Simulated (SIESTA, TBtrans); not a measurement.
# Green-function transport: 1,4-benzenedithiolate between adatoms on two Al(111) faces, 3 x 3 cell, part 2 of 2

Aim: how much does the transmission of 1,4-benzenedithiolate between adatoms on two Al(111) faces, 3 x 3 cell hang on the level of theory, and what does each level cost? The current runs along the third cell vector; the first and last atoms are layers of the leads.

SIESTA 5.4.2 and TBtrans 5.4.2; PBE, numerical atomic orbitals (DZP), PseudoDojo norm-conserving files converted to PSML; other levels are named step by step (the session's first sound run).

So far. Step 2 (Bulk run of the lead): SIESTA lists orbital radii in bohr. The longest on the lead's atoms, 7.97 bohr, is 4.22 Å, so two such orbitals overlap up to 8.43 Å; the nearest atoms of layers two apart are 9.47 Å apart. The projectors of the pseudopotentials let the Hamiltonian reach a little farther than the overlap. Step 3 (Self-consistent junction, 0 V, case PBE, DZP): This run is periodic; the leads' self-energies come in only at the next step.

## 4. T(E) at 0 V, case PBE, DZP

This step: PBE, numerical atomic orbitals (DZP), PseudoDojo norm-conserving files converted to PSML; Hamiltonian of the periodic cell between leads' self-energies (TBtrans 5.4.2).

T(E) comes from the Green function of the saved Hamiltonian with both leads attached, energy by energy.

File TBT.fdf:

```
TS.Voltage 0 eV
TBT.HS DEV.TSHS
%block TBT.k
  4 0 0 0.0
  0 4 0 0.0
  0 0 1 0.0
%endblock TBT.k
%block TBT.Contour.line
  from -1.02 eV to 1.02 eV
  delta 0.04 eV
  method mid-rule
%endblock TBT.Contour.line
TBT.T.Bulk true
TBT.DOS.Gf true
TBT.T.Eig 3
TBT.Elecs.Eta 0.0001 eV
%include DEV.fdf
```

Command:

```bash
$ OMP_NUM_THREADS=1 mpirun -n 4 tbtrans TBT.fdf > dzp.tbt0.out
```

The program printed:

```text
[set-up: chosen lines alone; mixer, timer, moment and ruler lines and repeats of a warning are left out throughout]
                           *  WELCOME TO TBtrans  *
reinit: Reading from file TBT.fdf
reinit: System Label: DEV
tbt: Number of transport k-points = 10
tbt: Electronic temperature (reference)             =  300.0000 K
tbt: No applied bias
tbt:           >> Electrodes <<
tbt: >> Left
tbt:   Chemical shift                               =    0.000000 eV
tbt:   Electronic temperature                       =  300.000000 K
tbt:   Electrode self-energy imaginary Eta          =  0.1000E-03 eV
tbt: >> Right
tbt:   Chemical shift                               =    0.000000 eV
tbt:   Electronic temperature                       =  300.000000 K
tbt:   Electrode self-energy imaginary Eta          =  0.1000E-03 eV
ts:              >> TBtrans contour <<
 Left principal cell is extending out with 3456 elements:
    Atom 19 connects with atom 2
    Orbital 245 connects with orbital 24
    Hamiltonian value: |H(245,17574)|@R=2 =  0.108E-06 eV
    Overlap          :  S(245,17574)|@R=2 =   0.00
 Right principal cell is extending out with 3456 elements:
    Atom 2 connects with atom 19
    Orbital 24 connects with orbital 245
    Hamiltonian value: |H(24,26570)|@R=-2 =  0.108E-06 eV
    Overlap          :  S(24,26570)|@R=-2 =   0.00
Region (32): [A]-device
  [ 28 -- 59 ]
  [ 1 -- 27 ]
  [ 28 -- 34 ]
  [ 60 -- 86 ]
  [ 41 -- 59 ]
Region (3): [TRI] device region
tbt: [memory] sum of electrode and sparse: 61.257 MB
tbt: Estimated file size of DEV.TBT.nc: 2.137 MB
[...]
Currents (ensure entire Fermi function window):
Left -> Right, V [V] / I [A]:  0.00000     V /  0.00000     A
Left -> Right, V [V] / P [W]:  0.00000     V /  0.00000     W
```

It took 8.6 min on 4 MPI ranks of Arm Neoverse V2, shared host; peak memory 0.55 GiB.

Numbers from this step:

```
transmission at the Fermi level : 0.02996
open channels of the lead       : 12.06
conductance                     : 0.03266 G₀
```

One spin. Transmission against energy, zero at the Fermi level:

| energy (eV) | transmission |
| --- | --- |
| -1.000 | 0.183 |
| -0.800 | 0.101 |
| -0.600 | 0.0644 |
| -0.400 | 0.0405 |
| -0.200 | 0.0336 |
| -0.080 | 0.0410 |
| 0.000 | 0.0300 |
| 0.040 | 0.0353 |
| 0.200 | 0.0317 |
| 0.320 | 0.0370 |
| 0.400 | 0.0301 |
| 0.600 | 0.0305 |
| 0.800 | 0.0323 |
| 1.000 | 0.0345 |

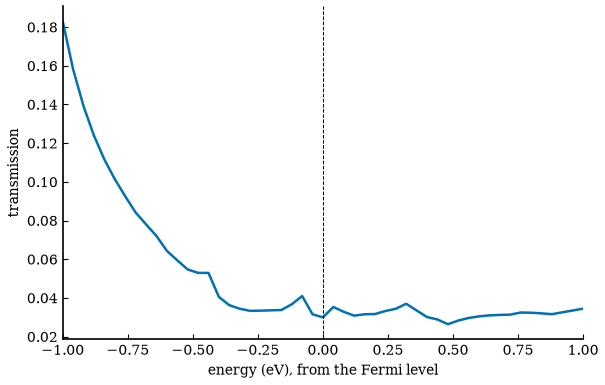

Transmission, plotted against energy.

At the mean Fermi level; k in fractions of b1, b2. Transmission by k:

| k1 | k2 | weight | t |
| --- | --- | --- | --- |
| -0.25 | 5.68e-18 | 0.125 | 0.02673 |
| 0 | 0 | 0.0625 | 0.07237 |
| 0.5 | -1.14e-17 | 0.0625 | 0.007893 |
| -0.25 | 0.25 | 0.125 | 0.04397 |
| 0 | 0.25 | 0.125 | 0.02496 |
| 0.25 | 0.25 | 0.125 | 0.02165 |
| 0.5 | 0.25 | 0.125 | 0.03759 |
| -0.25 | 0.5 | 0.125 | 0.03555 |
| 0 | 0.5 | 0.0625 | 0.007434 |
| 0.5 | 0.5 | 0.0625 | 0.01073 |

One spin. The open channels of the lead by energy, zero at the Fermi level:

| energy (eV) | open channels of the lead |
| --- | --- |
| -1.000 | 11.3 |
| -0.880 | 12.1 |
| -0.760 | 12.1 |
| -0.640 | 11.3 |
| -0.520 | 10.9 |
| -0.400 | 10.9 |
| -0.280 | 10.9 |
| -0.160 | 12.4 |
| -0.040 | 12.1 |
| 0.000 | 12.1 |
| 0.040 | 12.1 |
| 0.160 | 11.3 |
| 0.280 | 12.4 |
| 0.400 | 12.1 |
| 0.520 | 12.4 |
| 0.640 | 12.4 |
| 0.760 | 13.9 |
| 0.880 | 14.7 |
| 1.000 | 15.1 |

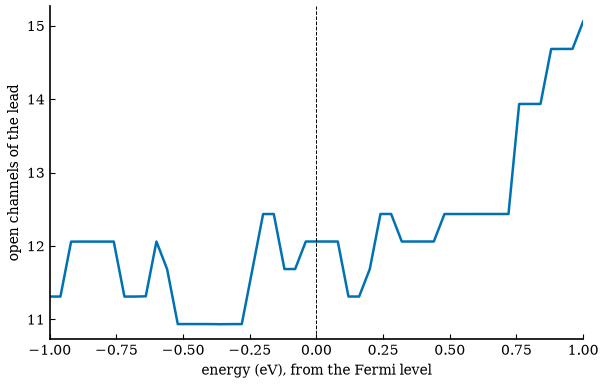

Open channels of the lead against energy.

The eigenchannel transmission by energy, zero at the Fermi level:

| energy (eV) | channel 1 | channel 2 | channel 3 |
| --- | --- | --- | --- |
| -1.000 | 0.182 | 3.3e-4 | 7.3e-5 |
| -0.800 | 0.101 | 2.7e-4 | 7.3e-5 |
| -0.600 | 0.0641 | 2.1e-4 | 7.3e-5 |
| -0.400 | 0.0403 | 1.7e-4 | 6.7e-5 |
| -0.200 | 0.0333 | 2.1e-4 | 7.3e-5 |
| 0.000 | 0.0296 | 3.1e-4 | 7.1e-5 |
| 0.200 | 0.0312 | 3.8e-4 | 1.1e-4 |
| 0.400 | 0.0295 | 4.9e-4 | 1.2e-4 |
| 0.600 | 0.0296 | 6.7e-4 | 1.8e-4 |
| 0.800 | 0.0312 | 8.6e-4 | 2.3e-4 |
| 1.000 | 0.0329 | 0.00128 | 2.8e-4 |

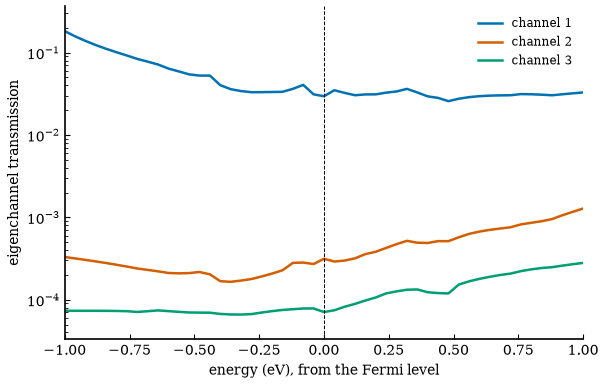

Eigenchannel transmission, plotted against energy.

The conductance is 0.0327 G0. The largest eigenchannels at the Fermi level pass 0.030 and 3.1e-4 (means over the transverse mesh). By hand: With G0 = 2e²/h = 77.48 µS, G = 0.0327 × 77.48 µS = 2.53 µS, a resistance of 395 kΩ a cell.

## 5. Self-consistent junction, 0 V, case basis SZP

This step: PBE, numerical atomic orbitals (SZP), PseudoDojo norm-conserving files converted to PSML; periodic run of the junction (SIESTA 5.4.2).

Changed here: basis SZP. A smaller basis is cheaper as a rule and a larger one more complete; the conductance shows what that is worth. The electrode was run again at this level first.

File DEV.fdf:

```
SystemLabel DEV
NumberOfAtoms 86
NumberOfSpecies 4
%block ChemicalSpeciesLabel
  1 13 Al
  2 16 S
  3 1 H
  4 6 C
%endblock ChemicalSpeciesLabel
LatticeConstant 1.0 Ang
%block LatticeVectors
  8.570134 0.000000 0.000000
  4.285067 7.421954 0.000000
  0.000000 0.000000 30.081538
%endblock LatticeVectors
AtomicCoordinatesFormat Ang
%block AtomicCoordinatesAndAtomicSpecies
  0.000000 0.000000 1.166248 1
  1.428356 2.473985 1.166248 1
  2.856711 4.947969 1.166248 1
  2.856711 0.000000 1.166248 1
  4.285067 2.473985 1.166248 1
  5.713423 4.947969 1.166248 1
  5.713423 0.000000 1.166248 1
  7.141778 2.473985 1.166248 1
  8.570134 4.947969 1.166248 1
  1.428356 0.824662 3.498743 1
  2.856711 3.298646 3.498743 1
  4.285067 5.772631 3.498743 1
  4.285067 0.824662 3.498743 1
  5.713423 3.298646 3.498743 1
  7.141778 5.772631 3.498743 1
  7.141778 0.824662 3.498743 1
  8.570134 3.298646 3.498743 1
  9.998490 5.772631 3.498743 1
  2.856711 1.649323 5.831238 1
  4.285067 4.123308 5.831238 1
  5.713423 6.597292 5.831238 1
  5.713423 1.649323 5.831238 1
  7.141778 4.123308 5.831238 1
  8.570134 6.597292 5.831238 1
  8.570134 1.649323 5.831238 1
  9.998490 4.123308 5.831238 1
  11.426846 6.597292 5.831238 1
  4.285067 2.473985 7.930483 1
  2.985106 2.808260 9.673550 2
  5.281888 4.144082 10.898573 3
  3.460813 3.070622 11.367055 4
  4.635805 3.756992 11.682501 4
  1.715264 2.080296 12.170902 3
  2.640632 2.605172 12.397702 4
  4.993634 3.963719 13.018846 4
  5.910860 4.502695 13.245646 3
  2.998570 2.811708 13.734047 4
  4.180463 3.486126 14.049493 4
  2.340308 2.445712 14.517975 3
  4.645522 3.766932 15.742998 2
  4.285067 2.473985 17.486065 1
  1.428356 0.824662 19.585310 1
  2.856711 3.298646 19.585310 1
  4.285067 5.772631 19.585310 1
  4.285067 0.824662 19.585310 1
  5.713423 3.298646 19.585310 1
  7.141778 5.772631 19.585310 1
  7.141778 0.824662 19.585310 1
  8.570134 3.298646 19.585310 1
  9.998490 5.772631 19.585310 1
  2.856711 1.649323 21.917805 1
  4.285067 4.123308 21.917805 1
  5.713423 6.597292 21.917805 1
  5.713423 1.649323 21.917805 1
  7.141778 4.123308 21.917805 1
  8.570134 6.597292 21.917805 1
  8.570134 1.649323 21.917805 1
  9.998490 4.123308 21.917805 1
  11.426846 6.597292 21.917805 1
  0.000000 0.000000 24.250300 1
  1.428356 2.473985 24.250300 1
  2.856711 4.947969 24.250300 1
  2.856711 0.000000 24.250300 1
  4.285067 2.473985 24.250300 1
  5.713423 4.947969 24.250300 1
  5.713423 0.000000 24.250300 1
  7.141778 2.473985 24.250300 1
  8.570134 4.947969 24.250300 1
  1.428356 0.824662 26.582795 1
  2.856711 3.298646 26.582795 1
  4.285067 5.772631 26.582795 1
  4.285067 0.824662 26.582795 1
  5.713423 3.298646 26.582795 1
  7.141778 5.772631 26.582795 1
  7.141778 0.824662 26.582795 1
  8.570134 3.298646 26.582795 1
  9.998490 5.772631 26.582795 1
  2.856711 1.649323 28.915290 1
  4.285067 4.123308 28.915290 1
  5.713423 6.597292 28.915290 1
  5.713423 1.649323 28.915290 1
  7.141778 4.123308 28.915290 1
  8.570134 6.597292 28.915290 1
  8.570134 1.649323 28.915290 1
  9.998490 4.123308 28.915290 1
  11.426846 6.597292 28.915290 1
%endblock AtomicCoordinatesAndAtomicSpecies
XC.Functional GGA
XC.Authors PBE
PAO.BasisSize SZP
PAO.EnergyShift 0.01 Ry
PAO.SplitNorm 0.15
Mesh.Cutoff 250 Ry
ElectronicTemperature 300 K
Spin non-polarized
MaxSCFIterations 200
SCF.MustConverge true
SCF.DM.Tolerance 0.0001
SCF.H.Tolerance 0.001 eV
SCF.Mixer.Method Pulay
SCF.Mixer.Weight 0.05
SCF.Mixer.History 10
WriteMullikenPop 1
%block kgrid.MonkhorstPack
  4 0 0 0.0
  0 4 0 0.0
  0 0 2 0.0
%endblock kgrid.MonkhorstPack
%block TS.Elecs
  Left
  Right
%endblock TS.Elecs
%block TS.Elec.Left
  HS ELEC.TSHS
  DM-init bulk
  chemical-potential Left
  semi-inf-direction -A3
  electrode-position 1
  bulk true
  Eta 0.0001 eV
  Out-of-core false
  tbt.Out-of-core false
%endblock TS.Elec.Left
%block TS.Elec.Right
  HS ELEC.TSHS
  DM-init bulk
  chemical-potential Right
  semi-inf-direction +A3
  electrode-position end -1
  bulk true
  Eta 0.0001 eV
  Out-of-core false
  tbt.Out-of-core false
%endblock TS.Elec.Right
%block TS.ChemPots
  Left
  Right
%endblock TS.ChemPots
%block TS.ChemPot.Left
  mu V/2
  contour.eq
    begin
      C-Left
      T-Left
    end
%endblock TS.ChemPot.Left
%block TS.Contour.C-Left
  part circle
  from -40.0 eV + V/2 to -10 kT + V/2
  points 25
  method g-legendre
%endblock TS.Contour.C-Left
%block TS.Contour.T-Left
  part tail
  from prev to inf
  points 10
  method g-fermi
%endblock TS.Contour.T-Left
%block TS.ChemPot.Right
  mu -V/2
  contour.eq
    begin
      C-Right
      T-Right
    end
%endblock TS.ChemPot.Right
%block TS.Contour.C-Right
  part circle
  from -40.0 eV - V/2 to -10 kT - V/2
  points 25
  method g-legendre
%endblock TS.Contour.C-Right
%block TS.Contour.T-Right
  part tail
  from prev to inf
  points 10
  method g-fermi
%endblock TS.Contour.T-Right
TS.Elecs.Neglect.Principal true
TS.Contours.Eq.Pole 2.5 eV
%block TS.Contours.nEq
  neq
%endblock TS.Contours.nEq
%block TS.Contour.nEq.neq
  part line
  from -|V|/2 - 5 kT to |V|/2 + 5 kT
  delta 0.02 eV
  method mid-rule
%endblock TS.Contour.nEq.neq
SaveElectrostaticPotential true
DM.UseSaveDM true
SolutionMethod diagon
TS.HS.Save true
```

Command:

```bash
$ OMP_NUM_THREADS=1 mpirun -n 4 siesta DEV.fdf > szp.scf0.out
```

The program printed:

```text
[...]
initatomlists: Number of atoms, orbitals, and projectors:     86   754  1436
siesta: k-grid: Number of k-points = 23
Attempting to read DM from file... Failed...
InitMesh: MESH = 72 x 72 x 288 = 1492992
[...]
iscf     Eharris(eV)        E_KS(eV)     FreeEng(eV)     dDmax    Ef(eV) dHmax(eV)
[...]
scf:   17    -6269.378410    -6269.378411    -6269.432813  0.000106 -4.610366  0.001338
   scf:   18    -6269.378411    -6269.378411    -6269.432813  0.000011 -4.610396  0.001171
   scf:   19    -6269.378409    -6269.378410    -6269.432813  0.000009 -4.610430  0.001147
   scf:   20    -6269.378406    -6269.378408    -6269.432814  0.000027 -4.610502  0.000660
[...]
SCF Convergence by DM+H criterion
max |DM_out - DM_in|         :     0.0000272267
max |H_out - H_in|      (eV) :     0.0006597448
SCF cycle converged after 20 iterations
siesta:         Total =   -6269.378408
siesta:         Fermi =      -4.610502
dhscf: Vacuum level (max, mean) =    0.603136    0.101778 eV
Job completed
```

The job ended after 5.4 min (4 MPI ranks; peak memory 1.9 GiB).

This step gave:

```yaml
free_energy: -6269.4328 eV
fermi_energy: -4.611 eV
orbitals: 754
lead_step: 0.4247 eV
```

Counted from each run's Fermi level, the end layer's on-site energies lie 0.42 eV from those of the bulk electrode, which is much: features of T(E) can be displaced by as much. The largest force on an atom between the electrode layers is 2.4 eV/Å, so this geometry lies well off its minimum at this level.

## 6. Transmission at zero bias, case basis SZP

This step: PBE, numerical atomic orbitals (SZP), PseudoDojo norm-conserving files converted to PSML; Hamiltonian of the periodic cell between leads' self-energies (TBtrans 5.4.2).

TBT.fdf is that of step 4.

Command:

```bash
$ OMP_NUM_THREADS=1 mpirun -n 4 tbtrans TBT.fdf > szp.tbt0.out
```

The program printed:

```text
[set-up: chosen lines alone; mixer, timer, moment and ruler lines and repeats of a warning are left out throughout]
                           *  WELCOME TO TBtrans  *
reinit: Reading from file TBT.fdf
reinit: System Label: DEV
tbt: Number of transport k-points = 10
tbt: Electronic temperature (reference)             =  300.0000 K
tbt: No applied bias
tbt:           >> Electrodes <<
tbt: >> Left
tbt:   Chemical shift                               =    0.000000 eV
tbt:   Electronic temperature                       =  300.000000 K
[...]
Overlap          :  S(169,12166)|@R=2 =   0.00
 Right principal cell is extending out with 3456 elements:
    Atom 2 connects with atom 19
    Orbital 16 connects with orbital 169
    Hamiltonian value: |H(16,18394)|@R=-2 =  0.108E-06 eV
    Overlap          :  S(16,18394)|@R=-2 =   0.00
Region (32): [A]-device
  [ 28 -- 59 ]
  [ 1 -- 27 ]
  [ 28 -- 34 ]
  [ 60 -- 86 ]
  [ 41 -- 59 ]
Region (3): [TRI] device region
tbt: [memory] sum of electrode and sparse: 35.652 MB
tbt: Estimated file size of DEV.TBT.nc: 1.489 MB
[...]
Currents (ensure entire Fermi function window):
Left -> Right, V [V] / I [A]:  0.00000     V /  0.00000     A
Left -> Right, V [V] / P [W]:  0.00000     V /  0.00000     W
```

Wall time 2.9 min (4 MPI ranks); peak memory 0.37 GiB.

Numbers from this step:

```yaml
transmission_at_the_fermi_level: 0.01924
conductance: 0.01965 G₀
```

One spin. Transmission against energy, zero at the Fermi level:

| energy (eV) | transmission |
| --- | --- |
| -1.000 | 0.0701 |
| -0.800 | 0.0438 |
| -0.600 | 0.0280 |
| -0.400 | 0.0385 |
| -0.200 | 0.0213 |
| 0.000 | 0.0192 |
| 0.200 | 0.0239 |
| 0.400 | 0.0285 |
| 0.600 | 0.0350 |
| 0.800 | 0.0489 |
| 1.000 | 0.0655 |

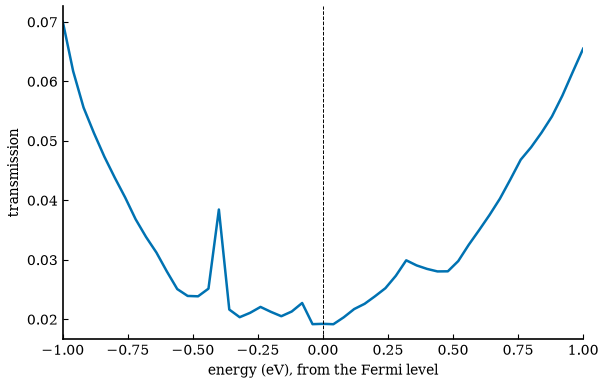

Transmission, plotted against energy.

The conductance is 0.0196 G0, 0.60 times that of the case PBE, DZP. At the Fermi level one eigenchannel carries it, with T = 0.019 (means over the transverse mesh).

## 7. Levels compared

This step: transmission of one junction over levels of basis, functional and code, with cost (SIESTA post-processed).

The levels are set side by side. They share one geometry, unless a row names other leads, so they differ by the settings that each row names.

Times from shared hosts. Ladder, by row:

| level | program | T at E_F, sum over listed spins | conductance (G0) | r.m.s. of T(E) from the first row | core-minutes, all zero-bias steps |
| --- | --- | --- | --- | --- | --- |
| PBE, DZP | TBtrans | 0.02996 | 0.03266 | 0 | 85.99 |
| basis SZP | TBtrans | 0.01924 | 0.01965 | 0.03488 | 35.07 |

1e-10 stands for smaller values and for energies where a level's lead has no channel. Table of transmission by energy, zero at the Fermi level:

| energy (eV) | PBE, DZP | basis SZP |
| --- | --- | --- |
| -1.000 | 0.183 | 0.0701 |
| -0.840 | 0.112 | 0.0473 |
| -0.680 | 0.0780 | 0.0338 |
| -0.520 | 0.0547 | 0.0239 |
| -0.400 | 0.0405 | 0.0385 |
| -0.240 | 0.0334 | 0.0221 |
| -0.080 | 0.0410 | 0.0227 |
| 0.000 | 0.0300 | 0.0192 |
| 0.040 | 0.0353 | 0.0192 |
| 0.080 | 0.0328 | 0.0203 |
| 0.240 | 0.0332 | 0.0252 |
| 0.320 | 0.0370 | 0.0299 |
| 0.400 | 0.0301 | 0.0285 |
| 0.520 | 0.0283 | 0.0298 |
| 0.680 | 0.0312 | 0.0403 |
| 0.840 | 0.0320 | 0.0514 |
| 1.000 | 0.0345 | 0.0655 |

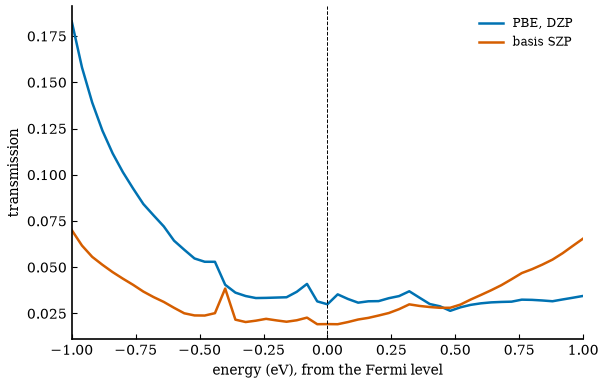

Transmission against energy.

## 8. Results

| Quantity | Value |
| --- | --- |
| conductance, PBE, DZP | 0.0327 G₀ |
| conductance, basis SZP | 0.0196 G₀ |

What this shows: The conductance is 0.0327 G0 by PBE, DZP and spans 0.0196 (basis SZP) to 0.0327 G0 (PBE, DZP) over the 2 levels of the ladder counted here; side tests aren't counted. So the choice matters moderately. Among rungs that give a conductance the cost spans 35 to 86 core-minutes on shared hosts, where costs within about 30 % count as alike and the number of cycles enters too; no other level comes within 10 % of the conductance by PBE, DZP. The geometry stands as built, unrelaxed; at zero bias the first case bears forces up to 1.3 eV/Å on atoms away from the electrode layers. Semilocal functionals misplace molecular levels, as a rule towards the Fermi level. The lower face lies in the electrode layer itself and is given the bulk Hamiltonian, with no screening layer, which is a rough treatment of that surface. In the case PBE, DZP T(E) doesn't run one way near the Fermi level; it lies from 0.030 to 0.041 within 0.08 eV. The transverse mesh and the energy step were not refined, so the conductance is not shown to be converged. Of the session's 7 records, 1 is not shown: repeated electrode runs and relaxations, cycles of the same form as earlier ones, some side tests of settings, or summaries that rest on unsound runs.

[Logs are printed without paths, hosts, clocks, repeated set-up lines and the standing remarks that a program may print on its own settings, such as how far it seeks lower states.]

[Hosts, paths, dates, database ids (printed as entryN), source tags and the programs' standing remarks are cut or masked in the printed files.]

[The hand estimate by Mott's formula is printed only where it lies within 25 % of the full integral.]
